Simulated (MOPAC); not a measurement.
# Si2H4SCl2 (SMILES Cl[SiH2]S[SiH2]Cl): MNDO

Aim: the adiabatic ionisation energy of Si2H4SCl2 at MNDO, from 2 runs. 

Program for the calculation: MOPAC 23.2.5.

4 further runs of the same task are left out: 4 set aside as unsound or not needed.

## Step 1: The structure to begin with

Si2H4SCl2 has 9 atoms, charge 0, and is taken as a singlet. SMILES: `Cl[SiH2]S[SiH2]Cl`. All atoms were displaced at random from a relaxed shape. The run starts from this shape.

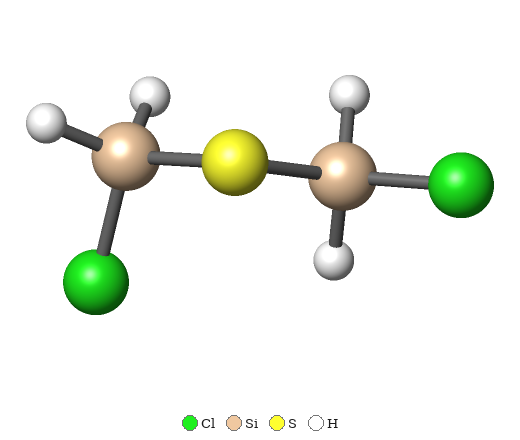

Viewed from a chosen angle; chlorine green, silicon light orange, sulfur yellow, hydrogen white.

## Step 2: A structure relaxation at MNDO

mol.mop

```
MNDO DISP BONDS CYCLES=300 GRADIENTS SINGLET GNORM=0.01 AUX(PRECISION=9) THREADS=1
Cl2H4SSi2

Cl    -3.336045    -0.970957    -0.319203
Si    -1.452812    -0.171126    -0.533303
S     -0.266187    -0.951673     1.060320
Si     1.545233     0.045155     0.577547
Cl     1.489780     2.039504     1.103172
H     -1.579518     1.294792    -0.450995
H     -0.933779    -0.605887    -1.844754
H      1.794211    -0.002102    -0.891745
H      2.611259    -0.616881     1.351662
```

On the command line:

```
mopac mol.mop
```

mol.out:

```text
MOPAC v23.2.5
MNDO CALCULATION RESULTS
[...]
 *  GNORM      - EXIT WHEN GRADIENT NORM DROPS BELOW 0.010
[...]
           Empirical Formula: H4 Cl2 Si2 S  =     9 atoms
      MOLECULAR POINT GROUP   :   C1
[...]
 CYCLE:     1 TIME:   0.004 TIME LEFT:  2.00D  GRAD.:   129.860 HEAT: -75.06737
[...]
 CYCLE:   108 TIME:   0.000 TIME LEFT:  2.00D  GRAD.:     0.094 HEAT: -103.9777
[...]
     SCF FIELD WAS ACHIEVED
[...]
                              SUM =       -103.97769 KCAL/MOL = FINAL HEAT OF FORMATION
          TOTAL ENERGY            =      -1173.89210 EV
          ELECTRONIC ENERGY       =      -3030.95404 EV
          CORE-CORE REPULSION     =       1857.06195 EV
          COSMO AREA              =        173.49 SQUARE ANGSTROMS
          COSMO VOLUME            =        175.73 CUBIC ANGSTROMS
          GRADIENT NORM           =          0.09431          =       0.03144 PER ATOM
          IONIZATION POTENTIAL    =         11.053261 EV
          HOMO LUMO ENERGIES (EV) =        -11.053 -0.284
          NO. OF FILLED LEVELS    =         16
          MOLECULAR WEIGHT        =        163.1686         POINT GROUP:  C2
[...]
                             CARTESIAN COORDINATES
   1   Cl       -3.048477050    -0.883889544     0.590944517
   2   Si       -1.802457783    -0.316901034    -1.015944010
   3    S        0.091129941    -0.396262412    -0.388719607
   4   Si        1.587649221    -0.079566652     0.894011472
   5   Cl        1.436401282     1.903504019     1.601288608
   6    H       -2.141559164     0.965467625    -1.344749827
   7    H       -1.993182725    -1.230412150    -2.013996332
   8    H        2.782237079    -0.182383661     0.238564510
   9    H        1.462287312    -0.897121216     1.981806503
           Empirical Formula: H4 Cl2 Si2 S  =     9 atoms
      MOLECULAR POINT GROUP   :   C2
[...]
              NET ATOMIC CHARGES AND DIPOLE CONTRIBUTIONS
  ATOM NO.   TYPE          CHARGE      No. of ELECS.   s-Pop       p-Pop
    1         Cl          -0.524146        7.5241     1.98717     5.53698
    2         Si           1.684841        2.3152     1.02064     1.29452
    3          S          -1.006236        7.0062     1.72940     5.27684
    4         Si           1.684821        2.3152     1.02061     1.29456
    5         Cl          -0.524020        7.5240     1.98716     5.53686
    6          H          -0.331168        1.3312     1.33117
    7          H          -0.326439        1.3264     1.32644
    8          H          -0.326392        1.3264     1.32639
    9          H          -0.331262        1.3313     1.33126
 DIPOLE           X         Y         Z       TOTAL
 POINT-CHG.     1.724    -1.752    -2.857     3.769
 HYBRID        -0.224     0.225     0.370     0.488
 SUM            1.499    -1.527    -2.487     3.281
[...]
 * JOB ENDED NORMALLY *
[...]
```

Run time: 0.34 s. Hardware: 1 thread of Intel Xeon Platinum 8259CL at 2.50GHz (Skylake/Cascade Lake), shared host.

Steps, from the record of the run:

| step | energy from the first frame kept (eV) | largest force (eV/Å) |
| --- | --- | --- |
| 0 | 0.0000 | 2.8591 |
| 5 | -0.8454 | 0.5653 |
| 10 | -0.9434 | 0.3390 |
| 15 | -1.0798 | 0.3963 |
| 20 | -1.1700 | 0.2383 |
| 25 | -1.2173 | 0.3971 |
| 30 | -1.2387 | 0.1130 |
| 35 | -1.2495 | 0.0458 |
| 40 | -1.2511 | 0.0194 |
| 45 | -1.2512 | 0.0228 |
| 50 | -1.2515 | 0.0384 |
| 55 | -1.2521 | 0.0196 |
| 60 | -1.2523 | 0.0038 |
| 65 | -1.2523 | 0.0044 |
| 70 | -1.2525 | 0.0096 |
| 75 | -1.2529 | 0.0157 |
| 80 | -1.2534 | 0.0155 |
| 85 | -1.2536 | 0.0333 |
| 90 | -1.2537 | 0.0072 |
| 95 | -1.2536 | 0.0057 |
| 100 | -1.2537 | 0.0127 |
| 105 | -1.2536 | 0.0267 |
| 107 | -1.2537 | 0.0021 |

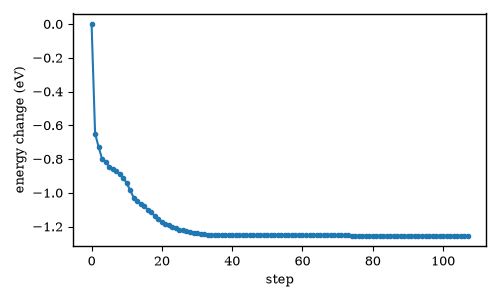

Energy along the run.

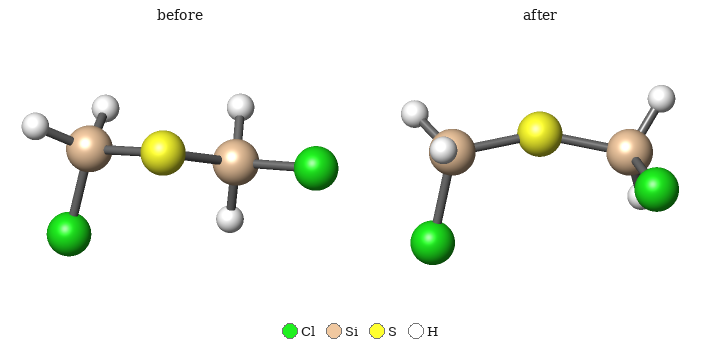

Before and after, at one scale.

After the run. Bond lengths: Cl1–Si2 2.111 Å, Si2–S3 1.996 Å, S3–Si4 1.996 Å, Si4–Cl5 2.111 Å, Si2–H6 1.367 Å, Si2–H7 1.366 Å, Si4–H8 1.366 Å, Si4–H9 1.367 Å. Some angles: Cl1–Si2–S3 108.1°, Si2–S3–Si4 155.0°, S3–Si4–Cl5 108.1°, Cl1–Si2–H6 106.8°, Cl1–Si2–H7 107.1°, S3–Si2–H6 110.4°, S3–Si2–H7 109.6°, S3–Si4–H8 109.6°, S3–Si4–H9 110.4°, Cl5–Si4–H8 107.1°.

## Step 3: The doublet cation: a structure relaxation at MNDO

run.mop

```
GNORM=0.05 CYCLES=300 DISP CHARGE=1 MNDO AUX(PRECISION=6) THREADS=1


Cl    -3.048477 1    -0.883890 1     0.590945 1
Si    -1.802458 1    -0.316901 1    -1.015944 1
S      0.091130 1    -0.396262 1    -0.388720 1
Si     1.587649 1    -0.079567 1     0.894011 1
Cl     1.436401 1     1.903504 1     1.601289 1
H     -2.141559 1     0.965468 1    -1.344750 1
H     -1.993183 1    -1.230412 1    -2.013996 1
H      2.782237 1    -0.182384 1     0.238565 1
H      1.462287 1    -0.897121 1     1.981807 1
```

On the command line:

```
mopac run.mop
```

run.out:

```text
MOPAC v23.2.5
MNDO CALCULATION RESULTS
[...]
 *  GNORM      - EXIT WHEN GRADIENT NORM DROPS BELOW 0.050
[...]
           Empirical Formula: H4 Cl2 Si2 S  =     9 atoms
      MOLECULAR POINT GROUP   :   C2
[...]
 CYCLE:     1 TIME:   0.039 TIME LEFT:  2.00D  GRAD.:   134.510 HEAT:  136.8800
[...]
 CYCLE:    89 TIME:   0.000 TIME LEFT:  2.00D  GRAD.:     0.048 HEAT:  120.1979
[...]
     SCF FIELD WAS ACHIEVED
[...]
                              SUM =        120.19790 KCAL/MOL = FINAL HEAT OF FORMATION
          TOTAL ENERGY            =      -1164.17092 EV
          ELECTRONIC ENERGY       =      -3018.91263 EV
          CORE-CORE REPULSION     =       1854.74170 EV
          COSMO AREA              =        176.39 SQUARE ANGSTROMS
          COSMO VOLUME            =        181.80 CUBIC ANGSTROMS
          GRADIENT NORM           =          0.04835          =       0.01612 PER ATOM
          IONIZATION POTENTIAL    =         16.183063 EV
          ALPHA SOMO LUMO (EV)    =        -16.608 -6.020
          BETA  SOMO LUMO (EV)    =        -16.183 -8.194
          NO. OF ALPHA ELECTRONS  =         16
          NO. OF BETA  ELECTRONS  =         15
          MOLECULAR WEIGHT        =        163.1686         POINT GROUP:  C2
[...]
                             CARTESIAN COORDINATES
   1   Cl       -2.889824191    -0.625076635     0.714416536
   2   Si       -1.938209187    -0.366501960    -1.105253462
   3    S        0.162539507    -0.459431422    -0.507847657
   4   Si        1.749353052    -0.060758265     0.943350795
   5   Cl        1.148160578     1.773970629     1.689140412
   6    H       -2.012143412     0.903270280    -1.576756676
   7    H       -2.072639451    -1.447326217    -1.913551363
   8    H        2.857780111     0.036532772     0.167846885
   9    H        1.565607820    -1.084852093     1.813621130
           Empirical Formula: H4 Cl2 Si2 S  =     9 atoms
      MOLECULAR POINT GROUP   :   C2
[...]
              NET ATOMIC CHARGES AND DIPOLE CONTRIBUTIONS
  ATOM NO.   TYPE          CHARGE      No. of ELECS.   s-Pop       p-Pop
    1         Cl          -0.412027        7.4120     1.98732     5.42471
    2         Si           1.628035        2.3720     1.06959     1.30238
    3          S          -0.380432        6.3804     1.87508     4.50535
    4         Si           1.628777        2.3712     1.06968     1.30155
    5         Cl          -0.411594        7.4116     1.98733     5.42427
    6          H          -0.265824        1.2658     1.26582
    7          H          -0.260179        1.2602     1.26018
    8          H          -0.260034        1.2600     1.26003
    9          H          -0.266720        1.2667     1.26672
 DIPOLE           X         Y         Z       TOTAL
 POINT-CHG.     3.076    -3.137    -5.067     6.707
 HYBRID        -0.145     0.133     0.241     0.311
 SUM            2.931    -3.005    -4.826     6.396
[...]
                    (S**2)  =    0.754839
[...]
 * JOB ENDED NORMALLY *
[...]
```

Wall time 0.38 s (1 thread of Intel Xeon Platinum 8259CL at 2.50GHz (Skylake/Cascade Lake), shared host).

Steps, from the record of the run:

| step | energy from the first frame kept (eV) | largest force (eV/Å) |
| --- | --- | --- |
| 0 | 0.0000 | 3.9706 |
| 4 | -0.6971 | 0.5349 |
| 8 | -0.7165 | 0.1355 |
| 12 | -0.7185 | 0.0510 |
| 16 | -0.7190 | 0.0467 |
| 20 | -0.7193 | 0.0406 |
| 24 | -0.7203 | 0.0578 |
| 28 | -0.7214 | 0.0595 |
| 32 | -0.7218 | 0.0127 |
| 36 | -0.7219 | 0.0075 |
| 40 | -0.7220 | 0.0050 |
| 44 | -0.7220 | 0.0241 |
| 48 | -0.7221 | 0.0569 |
| 52 | -0.7227 | 0.0130 |
| 56 | -0.7229 | 0.0090 |
| 60 | -0.7230 | 0.0107 |
| 64 | -0.7231 | 0.0095 |
| 68 | -0.7232 | 0.0069 |
| 72 | -0.7233 | 0.0073 |
| 76 | -0.7232 | 0.0118 |
| 80 | -0.7233 | 0.0240 |
| 84 | -0.7234 | 0.0061 |
| 88 | -0.7234 | 0.0010 |

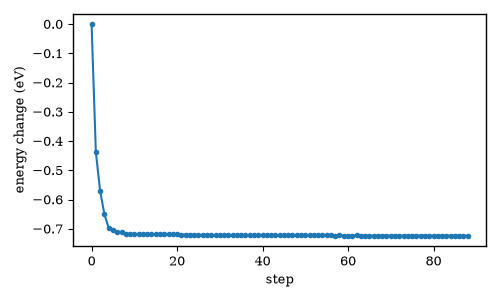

Energy along the run.

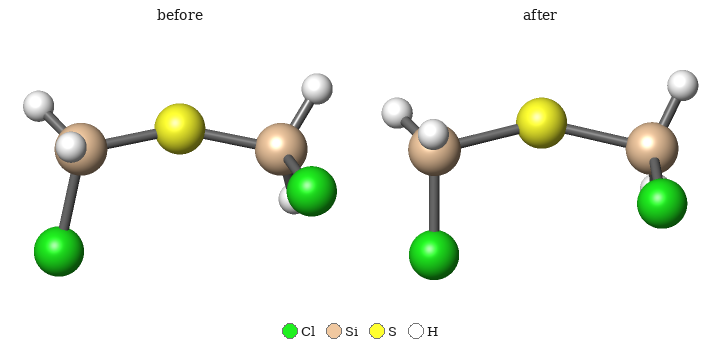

Before and after, at one scale.

After the run. Bond lengths: Cl1–Si2 2.070 Å, Si2–S3 2.186 Å, S3–Si4 2.187 Å, Si4–Cl5 2.070 Å, Si2–H6 1.357 Å, Si2–H7 1.356 Å, Si4–H8 1.356 Å, Si4–H9 1.356 Å. Some angles: Cl1–Si2–S3 101.3°, Si2–S3–Si4 150.6°, S3–Si4–Cl5 100.9°, Cl1–Si2–H6 113.4°, Cl1–Si2–H7 112.3°, S3–Si2–H6 100.8°, S3–Si2–H7 103.0°, S3–Si4–H8 103.1°, S3–Si4–H9 100.9°, Cl5–Si4–H8 112.3°.

## Step 4: What came out

At MNDO:

| quantity | value |
| --- | --- |
| run 1, MNDO: total energy at the end | -43.13974 Eh |
| run 1, MNDO: dipole moment | 3.28 D |
| run 1, MNDO: HOMO energy | -11.05 eV |
| run 1, MNDO: LUMO energy | -0.28 eV |
| run 1, MNDO: HOMO–LUMO gap | 10.77 eV |
| run 1, MNDO: heat of formation | -104.0 kcal/mol |
| doublet cation: total energy at the end | -42.78249 Eh |
| doublet cation: HOMO energy (over α and β) | -16.18 eV |
| doublet cation: LUMO energy (over α and β) | -8.19 eV |
| doublet cation: heat of formation | 120.2 kcal/mol |
| doublet cation: ⟨S²⟩ | 0.755 |
| adiabatic ionisation energy (to the doublet cation, no zero-point term) | 9.721 eV |

What this shows: The adiabatic ionisation energy (to the doublet cation, no zero-point term) is 9.72 eV (224 kcal/mol). The optimisation (run 1, MNDO) took 107 steps and changed the energy by -1.254 eV. The optimisation (doublet cation) took 88 steps and changed the energy by -0.723 eV.
